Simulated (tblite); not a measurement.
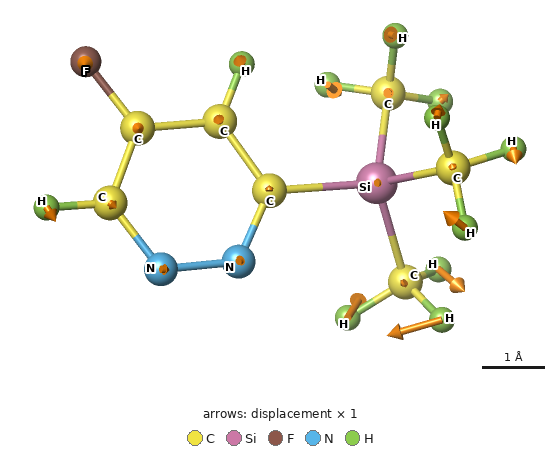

A relaxation of C$_{7}$H$_{11}$FN$_{2}$Si. The starting structure is drawn; orange arrows show the displacements, at their true length. The two geometries are superimposed by the best rigid fit.

The picture is a ball-and-stick view, seen at a tilt.

Theory: tblite 0.8.0, GFN2-xTB geometry optimisation, gas phase. 

What happened in the run?

Answer. The energy falls by 15.0 kcal/mol in 142 geometry steps. The atom that moves furthest after the best rigid fit is an H atom (0.94 Å). By element the largest moves are H 0.94 Å, F 0.32 Å, C 0.17 Å, N 0.16 Å, Si 0.09 Å. Near-neighbour distances that change, for instance: C–Si 1.843 → 1.911 Å, C–H 1.138 → 1.086 Å, N–N 1.335 → 1.297 Å, C–Si 1.873 → 1.909 Å. Among the angles between lasting bonds that change: H–C–H 114.4° → 107.4°, Si–C–N 121.9° → 115.1°, Si–C–C 118.1° → 124.0°. Among other motions, torsion angles change about C–Si by about 50°. Cost: 2.3 s on 1 thread of Arm Neoverse N1, on a shared host.
